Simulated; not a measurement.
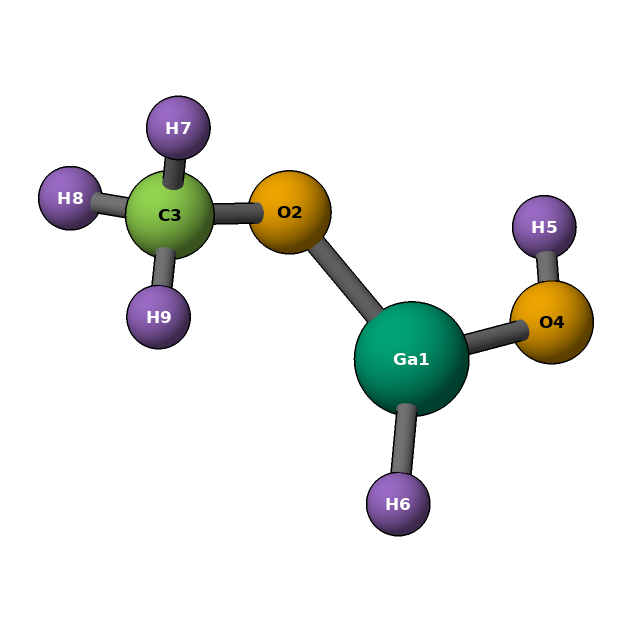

The questions are on Mulliken charges. The computed structure is the end point of a PBE0-D4/def2-TZVP optimisation. Level of theory: RKS PBE0-D4/def2-TZVP.

**Which atom carries the highest charge (most positive or least negative)?**

Ga1 (0.53 e).

**And the lowest?**

O4 (−0.56 e).

Give the Mulliken charges atom by atom.

| atom | value (e) |
| --- | --- |
| Ga1 | 0.53 |
| O2 | −0.38 |
| C3 | −0.20 |
| O4 | −0.56 |
| H5 | 0.32 |
| H6 | −0.05 |
| H7 | 0.12 |
| H8 | 0.12 |
| H9 | 0.10 |

Mulliken values depend strongly on the basis set and can even reverse the polarity of a bond.

The PBE0-D4/def2-TZVP run behind this (9 atoms in its input) took 28 s of wall time on 4 threads (processor not recorded). The program was a development build.
